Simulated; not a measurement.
# The alpha-Al2Se3 ferroelectric layer monolayer under a gate

How does the alpha-Al2Se3 ferroelectric layer monolayer take up charge from its gate?

Calculated with an electronic-structure code; plane-wave DFT, PBE-D3(BJ), built-in PAW.

### Step 1. Set-up

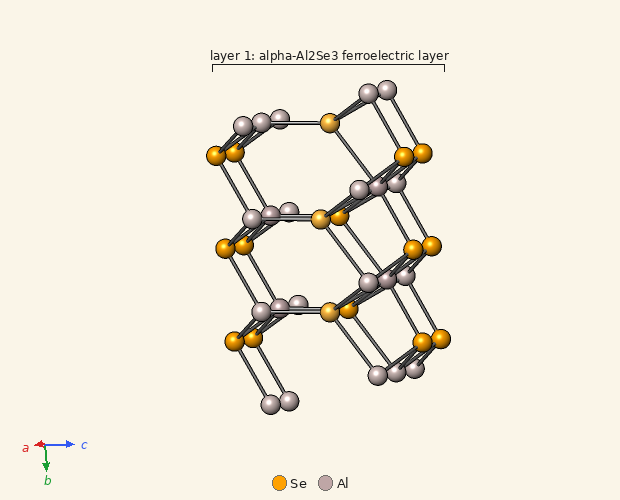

The cell as given, from the side, with the c axis across the page (selenium orange, aluminium light grey). 1×2×1 cells are drawn. Some periodic images of atoms are drawn too.

The cell holds 5 atoms: 3 Se and 2 Al. Cell: a = 3.790 Å, b = 3.790 Å, c = 44.212 Å, α = 90.0°, β = 90.0°, γ = 120.0°. Vacuum lies along c.

### Step 2. Relaxation

The starting cell is a guess, so the in-plane lattice and the atoms are relaxed first, with the slab cut off from its images along the normal.

input.yaml reads:

```yaml
crystal:
  lattice:
    - [3.79, 0.0, 0.0]
    - [-1.895, 3.2822362803, 0.0]
    - [0.0, 0.0, 44.2121184616]
  atoms:
    - { symbol: Se, position: [0.0, 0.0, 0.4252227818] }
    - { symbol: Al, position: [0.3333333333, 0.6666666667, 0.453947641] }
    - { symbol: Se, position: [0.3333333333, 0.6666666667, 0.5084575826] }
    - { symbol: Al, position: [0.6666666667, 0.3333333333, 0.5465044269] }
    - { symbol: Se, position: [0.0, 0.0, 0.5747772182] }
  periodic: [true, true, false]
kpoints:
  mp_grid: { grid: [12, 12, 1] }
hamiltonian:
  xc: pbe
  dispersion: d3bj
scf:
  occupations: { method: fermi_dirac, width: 0.05 }
  convergence: { dr2_threshold: 1.0e-09 }
relax:
  f_tol: 0.004
  max_steps: 90
  cell: {}
output:
  write_potential: true
  write_density: true
  volumetric_format: npy
```

Launch:

```bash
dft run input.yaml --threads 4 --pin off --max-ram 16384MiB --backend cpu --events-out ev --progress --plain --runs-dir out
```

Numbers of over 12 decimals in the logs are rounded to 6 here.

The log of the run:

```text
Warning: relax.cell: scf.convergence.dr2_threshold = 1e-9 eV is looser than the 1.81184051026e-10 eV advised for a relaxation that steers and ends on the stress (1e-10 eV for each atom of the cell: 5, times the square of relax.cell.stress_2d_tol = 0.05 N/m over 16.6 Å (the atoms' height at the walk's start and 5 Å past either face), 3.010e-2 GPa, over a crystal's default 0.05). What an SCF threshold leaves in a stress goes as its square root, and in the free energy as the threshold itself, and one threshold admits the most on a small cell: [figures from the program's tests cut] Set scf.convergence.dr2_threshold to 1.81184051026e-10 eV or tighter. [rest of the remark cut]
Engine: dft, x86_64-unknown-linux-gnu
Pseudopotentials: kind: paw
Pseudopotential: Se, paw, valence charge 16, recommended cutoff 420 eV (normal), Se.paw
Pseudopotential: Al, paw, valence charge 3, recommended cutoff 420 eV (normal), Al.paw
Functional definition: PBE
  parameter kappa = 0.804
  parameter beta = 0.066725
  exchange = pbe_x(kappa = kappa, mu = beta*pi^2/3)
  correlation = pbe_c(beta = beta)
Crystal: 5 atoms, lattice volume = 549.984 Å³
Basis set: ecut = 420 eV, 10755 PW (Γ), exchange–correlation on 54×54×600 points (8 copies of the dense FFT grid, shifted against one another)
Bands: 33, of which v1, the nominal top of the filled ones, is band 27 counted from 1 (26 counted from 0)
Symmetry: 6 space group operations
Space group: P3m1 (ITA 156), of the structure as read, at distance tolerance 8.2e-5 Å
k-points: 19 of 144 (time reversal used)
Non-local potential: Se, projectors of the file, l = 0: 2, l = 1: 2, l = 2: 3, l = 3: 1
Non-local potential: Al, projectors of the file, l = 0: 2, l = 1: 2, l = 2: 1
PAW form: soft (Blöchl's): semilocal exchange-correlation on the pseudo side does not see the compensation charge
PAW one-centre angular grid: Se, 590 points (default); XC on 64 Gauss nodes
PAW one-centre angular grid: Al, 110 points (default); XC on 64 Gauss nodes
Initial density: superposition of atomic densities (neutral atoms: chi_scale 0, normalization atom), corrected by the library's trained network
Initial wavefunctions: pseudopotential atomic-orbital guess
Functional: x = pbe(κ = 0.804, μ = 0.219515), c = pbe(β = 0.066725)
SCF iter   1: F=—  HF=-17487.480313 eV  |F-HF|=—  |Δ(HF+E_count)|=         —  Δρ=1.43e-3  dr2=3.06e-1  ethr=1.77e-3  ⟨swp⟩=13.7  Hψ=3976  notcnv=0
preconditioner: auto → Resta (q_TF=auto, 1.853 Å⁻¹)  ε∞=1.7  [insulator: Δε(μ)=1.759 eV  Ē_g=9.312 eV  σ=0.050 eV  W_gap=1.00  n_scr=26 (ndim 8)  ℏωp=7.8 eV  f_vac=0.765  D(μ)=0.00/eV (n_scr^D=0)  ε∞_Penn≈1.7  vacuum switching on, ρ_ref=6.3e-3 e/Å³]
SCF iter   2: F=—  HF=-17487.572636 eV  |F-HF|=—  |Δ(HF+E_count)|=   9.23e-2  Δρ=3.62e-3  dr2=1.50e0  ethr=5.67e-4  ⟨swp⟩=4.2  Hψ=1183  notcnv=0  defer=25  recentre
SCF iter   3: F=—  HF=-17487.447220 eV  |F-HF|=—  |Δ(HF+E_count)|=   1.25e-1  Δρ=3.93e-4  dr2=8.59e-3  ethr=5.67e-4  ⟨swp⟩=3.9  Hψ=1148  notcnv=0  defer=15
SCF iter   4: F=—  HF=-17487.445525 eV  |F-HF|=—  |Δ(HF+E_count)|=   1.69e-3  Δρ=2.31e-4  dr2=1.13e-3  ethr=1.59e-5  ⟨swp⟩=2.8  Hψ=1098  notcnv=0  defer=20
SCF iter   5: F=—  HF=-17487.445613 eV  |F-HF|=—  |Δ(HF+E_count)|=   8.79e-5  Δρ=8.94e-5  dr2=3.00e-4  ethr=2.09e-6  ⟨swp⟩=2.2  Hψ=832  notcnv=0  defer=20
SCF iter   6: F=—  HF=-17487.445602 eV  |F-HF|=—  |Δ(HF+E_count)|=   1.14e-5  Δρ=3.55e-5  dr2=2.92e-5  ethr=5.56e-7  ⟨swp⟩=2.0  Hψ=820  notcnv=0  defer=20
SCF iter   7: F=—  HF=-17487.445652 eV  |F-HF|=—  |Δ(HF+E_count)|=   5.01e-5  Δρ=1.29e-5  dr2=2.17e-6  ethr=5.41e-8  ⟨swp⟩=2.8  Hψ=908  notcnv=0  defer=20
SCF iter   8: F=—  HF=-17487.445635 eV  |F-HF|=—  |Δ(HF+E_count)|=   1.74e-5  Δρ=4.91e-6  dr2=1.37e-7  ethr=4.02e-9  ⟨swp⟩=2.8  Hψ=905  notcnv=0  defer=20
SCF iter   9: F=—  HF=-17487.445635 eV  |F-HF|=—  |Δ(HF+E_count)|=   2.84e-7  Δρ=1.12e-6  dr2=2.61e-8  ethr=2.53e-10  ⟨swp⟩=2.9  Hψ=965  notcnv=0  defer=20
SCF iter  10: F=—  HF=-17487.445635 eV  |F-HF|=—  |Δ(HF+E_count)|=   1.19e-9  Δρ=3.93e-7  dr2=1.46e-9  ethr=4.83e-11  ⟨swp⟩=3.1  Hψ=955  notcnv=0  defer=20
SCF iter  11: F=-17487.445635 eV  HF=-17487.445635 eV  |F-HF|=2.18e-9  |Δ(HF+E_count)|=   6.90e-9  Δρ=1.27e-7  dr2=1.03e-10  ethr=1.85e-12  ⟨swp⟩=10.6  Hψ=3880  notcnv=0
SCF 1 converged in 11 iterations: F = -17487.445635 eV  dr2 = 1.03e-10
  greatest PAW one-centre occupation: 1.000 electrons in one spin orbital (limit 2), on the Se atom at site 2 (counted from 0), in its partial waves of l = 2
relax step   1: F+E_penalty+E_count = -17487.44563481 eV  Δ(F+E_penalty+E_count) = +0.000e0 eV  max|allowed force component| = 1.137e0 eV/Å  Δτ_max = 0.0000 Å  P = -3.246 N/m  Ω = 549.984 Å³  fix = [c, alpha, beta]  reactions: c +0.000 N/m  (11 SCF iters, accepted)
Crystal: 5 atoms, lattice volume = 545.090 Å³
Basis set: ecut = 420 eV, 10707 PW (Γ), exchange–correlation on 54×54×600 points (8 copies of the dense FFT grid, shifted against one another)
Initial density: handed on by an earlier stage of this run
Initial wavefunctions: those handed on with the density
iter 1 solved again at ethr=2.62e-4 eV; its pass at ethr=3.10e-3 eV (dr2=1.41e-1 eV) is discarded
SCF iter   1: F=—  HF=-17487.662230 eV  |F-HF|=—  |Δ(HF+E_count)|=         —  Δρ=3.44e-3  dr2=1.45e-1  ethr=2.62e-4  ⟨swp⟩=2.4  Hψ=4264  notcnv=0
preconditioner: auto → Resta (q_TF=auto, 1.856 Å⁻¹)  ε∞=1.7  [insulator: Δε(μ)=1.781 eV  Ē_g=9.529 eV  σ=0.050 eV  W_gap=1.00  n_scr=26 (ndim 8)  ℏωp=7.8 eV  f_vac=0.773  D(μ)=0.00/eV (n_scr^D=0)  ε∞_Penn≈1.7  vacuum switching on, ρ_ref=6.6e-3 e/Å³]
SCF iter   2: F=—  HF=-17487.668630 eV  |F-HF|=—  |Δ(HF+E_count)|=   6.40e-3  Δρ=2.24e-3  dr2=2.94e-1  ethr=2.62e-4  ⟨swp⟩=4.8  Hψ=1758  notcnv=0  defer=22
SCF iter   3: F=—  HF=-17487.644722 eV  |F-HF|=—  |Δ(HF+E_count)|=   2.39e-2  Δρ=1.50e-3  dr2=4.62e-2  ethr=2.62e-4  ⟨swp⟩=4.5  Hψ=1108  notcnv=0  defer=24
SCF iter   4: F=—  HF=-17487.639746 eV  |F-HF|=—  |Δ(HF+E_count)|=   4.98e-3  Δρ=7.50e-4  dr2=4.28e-3  ethr=8.56e-5  ⟨swp⟩=2.8  Hψ=1047  notcnv=0  defer=23
SCF iter   5: F=—  HF=-17487.639421 eV  |F-HF|=—  |Δ(HF+E_count)|=   3.25e-4  Δρ=2.05e-4  dr2=2.08e-4  ethr=7.93e-6  ⟨swp⟩=2.5  Hψ=864  notcnv=0  defer=23
SCF iter   6: F=—  HF=-17487.639455 eV  |F-HF|=—  |Δ(HF+E_count)|=   3.49e-5  Δρ=7.29e-5  dr2=4.73e-5  ethr=3.86e-7  ⟨swp⟩=2.9  Hψ=955  notcnv=0  defer=23
SCF iter   7: F=—  HF=-17487.639560 eV  |F-HF|=—  |Δ(HF+E_count)|=   1.05e-4  Δρ=1.85e-5  dr2=2.36e-6  ethr=8.76e-8  ⟨swp⟩=3.0  Hψ=950  notcnv=0  defer=23
[...]
SCF iter   1: F=—  HF=-17487.655914 eV  |F-HF|=—  |Δ(HF+E_count)|=         —  Δρ=6.20e-4  dr2=4.10e-3  ethr=7.24e-6  ⟨swp⟩=3.1  Hψ=4131  notcnv=0
preconditioner: auto → Resta (q_TF=auto, 1.860 Å⁻¹)  ε∞=1.7  [insulator: Δε(μ)=1.569 eV  Ē_g=9.566 eV  σ=0.050 eV  W_gap=1.00  n_scr=26 (ndim 8)  ℏωp=7.8 eV  f_vac=0.772  D(μ)=0.00/eV (n_scr^D=0)  ε∞_Penn≈1.7  vacuum switching on, ρ_ref=6.6e-3 e/Å³]
SCF iter   2: F=—  HF=-17487.655509 eV  |F-HF|=—  |Δ(HF+E_count)|=   4.05e-4  Δρ=3.11e-4  dr2=4.33e-3  ethr=7.24e-6  ⟨swp⟩=2.9  Hψ=971  notcnv=0
SCF iter   3: F=—  HF=-17487.655301 eV  |F-HF|=—  |Δ(HF+E_count)|=   2.08e-4  Δρ=2.68e-4  dr2=2.63e-3  ethr=7.24e-6  ⟨swp⟩=3.4  Hψ=977  notcnv=0
SCF iter   4: F=—  HF=-17487.655062 eV  |F-HF|=—  |Δ(HF+E_count)|=   2.38e-4  Δρ=1.40e-4  dr2=2.44e-4  ethr=4.87e-6  ⟨swp⟩=1.7  Hψ=718  notcnv=0
SCF iter   5: F=—  HF=-17487.655036 eV  |F-HF|=—  |Δ(HF+E_count)|=   2.62e-5  Δρ=4.42e-5  dr2=1.61e-5  ethr=4.51e-7  ⟨swp⟩=2.7  Hψ=905  notcnv=0
SCF iter   6: F=—  HF=-17487.655147 eV  |F-HF|=—  |Δ(HF+E_count)|=   1.11e-4  Δρ=1.84e-5  dr2=2.03e-6  ethr=2.99e-8  ⟨swp⟩=2.9  Hψ=910  notcnv=0
SCF iter   7: F=—  HF=-17487.655130 eV  |F-HF|=—  |Δ(HF+E_count)|=   1.71e-5  Δρ=4.62e-6  dr2=9.04e-8  ethr=3.76e-9  ⟨swp⟩=2.9  Hψ=927  notcnv=0
SCF iter   8: F=—  HF=-17487.655130 eV  |F-HF|=—  |Δ(HF+E_count)|=   9.38e-8  Δρ=1.31e-6  dr2=8.07e-9  ethr=1.67e-10  ⟨swp⟩=3.1  Hψ=996  notcnv=0
SCF iter   9: F=-17487.655130 eV  HF=-17487.655130 eV  |F-HF|=7.02e-10  |Δ(HF+E_count)|=   1.08e-8  Δρ=2.72e-7  dr2=4.38e-10  ethr=1.85e-12  ⟨swp⟩=9.3  Hψ=4558  notcnv=0
SCF 3 converged in 9 iterations: F = -17487.655130 eV  dr2 = 4.38e-10
relax step   3: F+E_penalty+E_count = -17487.65512982 eV  Δ(F+E_penalty+E_count) = -1.558e-2 eV  max|allowed force component| = 1.531e-1 eV/Å  Δτ_max = 0.0253 Å  P = -0.146 N/m  Ω = 538.154 Å³  energy of the carried Pulay correction = +3.229e-4 eV  fix = [c, alpha, beta]  reactions: c -0.000 N/m  (9 SCF iters, accepted)
[...]
relax step   4: F+E_penalty+E_count = -17487.65634121 eV  Δ(F+E_penalty+E_count) = -1.211e-3 eV  max|allowed force component| = 1.590e-2 eV/Å  Δτ_max = 0.0079 Å  P = -0.012 N/m  Ω = 536.441 Å³  energy of the carried Pulay correction = +3.702e-4 eV  fix = [c, alpha, beta]  reactions: c -0.000 N/m  (8 SCF iters, accepted)
[...]
relax step   5: F+E_penalty+E_count = -17487.65639253 eV  Δ(F+E_penalty+E_count) = -5.132e-5 eV  max|allowed force component| = 2.655e-3 eV/Å  Δτ_max = 0.0031 Å  P = -0.009 N/m  Ω = 536.254 Å³  energy of the carried Pulay correction = +3.754e-4 eV  fix = [c, alpha, beta]  reactions: c -0.000 N/m  (7 SCF iters, accepted)
Initial wavefunctions: pseudopotential atomic-orbital guess (no wavefunctions were taken with the density)
iter 1 solved again at ethr=1.03e-6 eV; its pass at ethr=3.10e-3 eV (dr2=5.58e-4 eV) is discarded
SCF iter   1: F=—  HF=-17487.655967 eV  |F-HF|=—  |Δ(HF+E_count)|=         —  Δρ=6.70e-6  dr2=8.51e-8  ethr=1.03e-6  ⟨swp⟩=5.1  Hψ=6134  notcnv=0
eigensolver tolerance schedule: the retry pair's looser diagonalisation over-reported the residual by 6548.27 of it (diagonalisation noise at an unbounded share of the residual, at the tolerance the schedule requests for it); recorded, not acted on — ethr = c·dr2/N_el stays at c = 1.0e-1
preconditioner: auto → Resta (q_TF=auto, 1.861 Å⁻¹)  ε∞=1.7  [insulator: Δε(μ)=1.633 eV  Ē_g=9.583 eV  σ=0.050 eV  W_gap=1.00  n_scr=26 (ndim 8)  ℏωp=7.9 eV  f_vac=0.772  D(μ)=0.00/eV (n_scr^D=0)  ε∞_Penn≈1.7  vacuum switching on, ρ_ref=6.7e-3 e/Å³]
SCF iter   2: F=—  HF=-17487.656046 eV  |F-HF|=—  |Δ(HF+E_count)|=   7.91e-5  Δρ=3.65e-6  dr2=1.48e-7  ethr=1.58e-10  ⟨swp⟩=5.1  Hψ=2083  notcnv=0
SCF iter   3: F=—  HF=-17487.656046 eV  |F-HF|=—  |Δ(HF+E_count)|=   5.14e-8  Δρ=2.46e-6  dr2=2.06e-7  ethr=1.58e-10  ⟨swp⟩=2.5  Hψ=809  notcnv=0
SCF iter   4: F=—  HF=-17487.656046 eV  |F-HF|=—  |Δ(HF+E_count)|=   2.97e-9  Δρ=1.32e-6  dr2=1.24e-8  ethr=1.58e-10  ⟨swp⟩=2.8  Hψ=805  notcnv=0
SCF iter   5: F=-17487.656046 eV  HF=-17487.656046 eV  |F-HF|=1.83e-9  |Δ(HF+E_count)|=   8.02e-9  Δρ=5.67e-7  dr2=6.44e-10  ethr=1.85e-12  ⟨swp⟩=15.1  Hψ=5127  notcnv=0
SCF 6 converged in 5 iterations: F = -17487.656046 eV  dr2 = 6.44e-10
relax step   6: F+E_penalty+E_count = -17487.65604609 eV  Δ(F+E_penalty+E_count) = +3.464e-4 eV  max|allowed force component| = 2.662e-3 eV/Å  Δτ_max = 0.0000 Å  P = -0.012 N/m  Ω = 536.254 Å³  fix = [c, alpha, beta]  reactions: c -0.000 N/m  stress off target by 1.22e-2 N/m on what of the cell is left free  SCF on the basis re-selected at this cell (its energy is not comparable with the rows above)  (5 SCF iters)
basis re-selected at this cell: Δ(F+E_penalty+E_count) = +3.464e-4 eV, ΔP = -0.003 N/m vs the last step (what re-selecting the basis moved, of the pressure what is left beyond the Pulay correction that the steps carried, after the strain that the cell walked since its last selection, with what the two solves' SCF thresholds leave and, on support functions, any second-order correction that the steps lacked; it is no m [...]
SCF converged after 5 iterations
Free energy (F): -17487.656046 eV
Harris-Foulkes:  -17487.656046 eV  (|F-HF|=1.83e-9)
Internal energy: -17487.656046 eV  (E = F + TS)
E sigma→0 (E₀):  -17487.656046 eV
Entropy (-TS):   -0.000000 eV (-0.000 meV/atom)
Fermi energy:    -4.686951 eV
--- Per-component energies (eV) ---
  E_band       = -1836.954904
  E_kinetic    = 404.666286
  E_local      = -184751.442696  (includes V_loc(G=0)·N_el)
  E_nonlocal   = -1768.833113
  E_hartree    = 91990.638384
  E_xc         = -393.634003
  E_vxc        = -354.504407  (∫ρ·V_xc dr)
  E_paw        = -6667.217496  (= ΣΔE_a)
  E_vpaw       = 651.885084  (= ΣTr[D̂ρ^β])
  E_aug_tail   = -0.001780  (compensation charges beyond the density's cutoff)
  E_ewald      = 83699.490610
  E_disp       = -1.322240  (pairwise vdW)
  E_smearing   = -0.000000  (= −TS)
  E_closure    = -0.000000  (closes the sum)
  Σ components = -17487.656046   (vs F -17487.656046, Δ=0.00e0)
--- Forces (eV/Å), atoms counted from 1 ---
  atom   1  Se     0.00000000    -0.00000000     0.00044880
  atom   2  Al    -0.00000000     0.00000000    -0.00266315
  atom   3  Se     0.00000000    -0.00000000     0.00129267
  atom   4  Al     0.00000000    -0.00000000     0.00141756
  atom   5  Se    -0.00000000     0.00000000    -0.00050320
  max |Σ_I F_I| component: 7.31e-6 eV/Å
--- 2D stress c σ (N/m, compression-positive) ---
       -0.012230       0.000000       0.000000
        0.000000      -0.012230       0.000000
        0.000000       0.000000      -0.000000
  P = ½ c Tr σ = -0.0122 N/m
--- Band table (eV; the first three rows and the last of 19) ---
  k-point 0: bands = [... 23 lower, -6.0080, -6.0080, -5.5740, -5.5740, -3.6866, -2.3992, -1.5063, -1.2797, ... 2 higher]
  k-point 1: bands = [... 23 lower, -6.3852, -6.2054, -5.9155, -5.5276, -3.2695, -2.0409, -1.5498, -1.0688, ... 2 higher]
  k-point 2: bands = [... 23 lower, -6.7670, -6.5773, -6.3545, -5.5506, -2.8107, -2.0628, -1.5809, -0.8438, ... 2 higher]
  k-point 18: bands = [... 23 lower, -8.3653, -8.1979, -7.5304, -5.9594, -3.4106, -2.3187, -0.7860, -0.7524, ... 2 higher]
  the weakly bound empty levels are not read free of the cell's end (no_gap_told)
--- Relaxed structure (5 steps of the walk, 5 accepted, 1 SCFs on fresh bases) ---
  F+E_penalty+E_count = -17487.65604609 eV   max|allowed force component| = 2.662e-3 eV/Å   (the final SCF, on the basis selected at the relaxed cell)
  cell:  # Å, volume = 536.2539 Å³
    - [3.742392, -3.523711749287953e-18, 0]
    - [-1.871196, 3.241006, 0]
    - [0, 0, 44.2121184616]
  atoms:
    - { symbol: Se, position: [-1.4802973661453342e-17, -3.3306690739077814e-17, 0.429973] }
    - { symbol: Al, position: [0.333333, 0.666667, 0.455801] }
    - { symbol: Se, position: [0.333333, 0.666667, 0.508088] }
    - { symbol: Al, position: [0.666667, 0.333333, 0.543603] }
    - { symbol: Se, position: [-1.4802973661453342e-17, -3.3306690739077814e-17, 0.571445] }
```

It took 40 s on 4 threads of Intel Xeon Platinum 8375C at 2.90GHz (Ice Lake), shared host; peak memory 1 GiB.

Step by step:

| step | energy less that of the first step (eV) | largest force component (eV/Å) | volume (Å³) |
| --- | --- | --- | --- |
| 1 | 0.0000 | 1.1365 | 549.98 |
| 2 | -0.1939 | 0.4053 | 545.09 |
| 3 | -0.2095 | 0.1531 | 538.15 |
| 4 | -0.2107 | 0.0159 | 536.44 |
| 5 | -0.2108 | 0.0027 | 536.25 |
| 6* | -0.2104 | 0.0027 | 536.25 |

Relaxation steps marked * repeat the geometry before them on a plane-wave basis chosen anew for their cell, so energy and pressure can jump there.

Forces are held to the 6 operations that the run works with; a distortion that breaks them can't arise in this run.

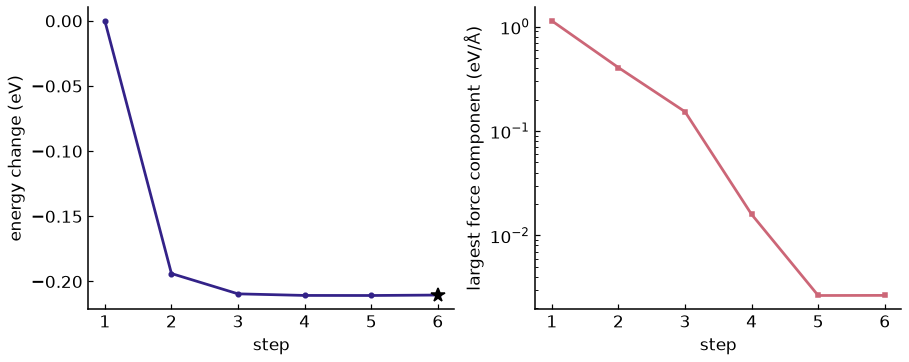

Energy and largest force along the relaxation. Stars mark steps on a basis chosen anew.

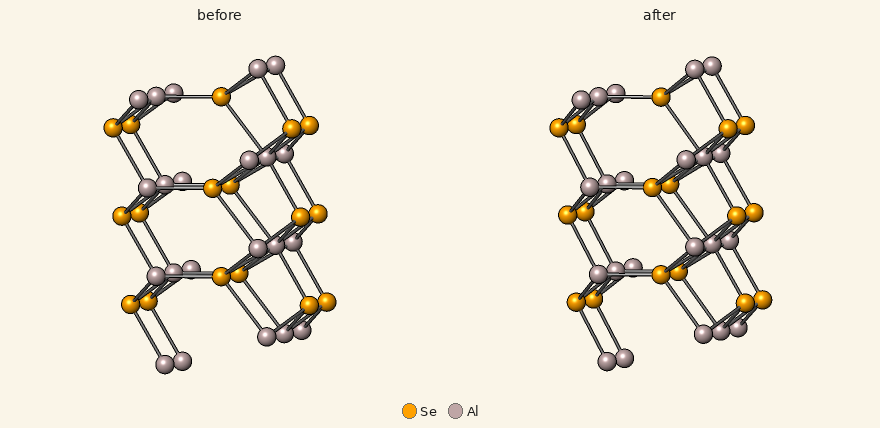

The structure before and after the relaxation, drawn at the same scale.

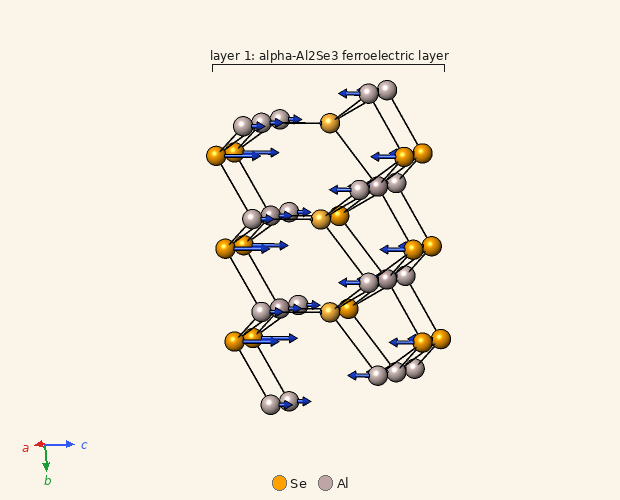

Displacements in the relaxation, exaggerated, measured against the changing cell; the longest in the cell stands for 0.21 Å. 1×2×1 cells are drawn. Some periodic images of atoms are drawn too.

| cell as run | before | after | change |
| --- | --- | --- | --- |
| a (Å) | 3.790 | 3.742 | -1.3 % |
| b (Å) | 3.790 | 3.742 | -1.3 % |

The atoms that moved most (Å, along periodic axes as changes of fractional coordinates times the final cell, across vacuum about the mean position):

| atom | dx | dy | dz | length |
| --- | --- | --- | --- | --- |
| Se1 | 0.000 | 0.000 | 0.210 | 0.210 |
| Se5 | 0.000 | 0.000 | -0.147 | 0.147 |
| Al4 | 0.000 | 0.000 | -0.128 | 0.128 |
| Al2 | 0.000 | 0.000 | 0.082 | 0.082 |
| Se3 | 0.000 | 0.000 | -0.016 | 0.016 |

The relaxed structure:

```cif
data_structure
_symmetry_space_group_name_H-M 'P 1'
_symmetry_Int_Tables_number 1
_cell_length_a 3.7424
_cell_length_b 3.7424
_cell_length_c 44.2121
_cell_angle_alpha 90.000
_cell_angle_beta 90.000
_cell_angle_gamma 120.000
_cell_volume 536.25
loop_
_atom_site_label
_atom_site_type_symbol
_atom_site_fract_x
_atom_site_fract_y
_atom_site_fract_z
_atom_site_occupancy
Se1 Se 0.00000 0.00000 0.42997 1
Al2 Al 0.33333 0.66667 0.45580 1
Se3 Se 0.33333 0.66667 0.50809 1
Al4 Al 0.66667 0.33333 0.54360 1
Se5 Se 0.00000 0.00000 0.57144 1
```

The lattice constant a goes from 3.790 to 3.742 Å.

(Continued in part 2 of 3.)

[Logs are printed without paths, hosts, clocks, repeated set-up lines and the standing remarks that a program may print on its own settings, such as how far it seeks lower states.]

[Hosts, paths, dates, database ids (printed as entryN), source tags and the programs' standing remarks are cut or masked in the printed files.]

[Maps of the electrostatic potential energy from the program leave out the sawtooth potential of an applied field or a dipole correction, so their vacuum need not be flat; planar profiles and work functions include it.]
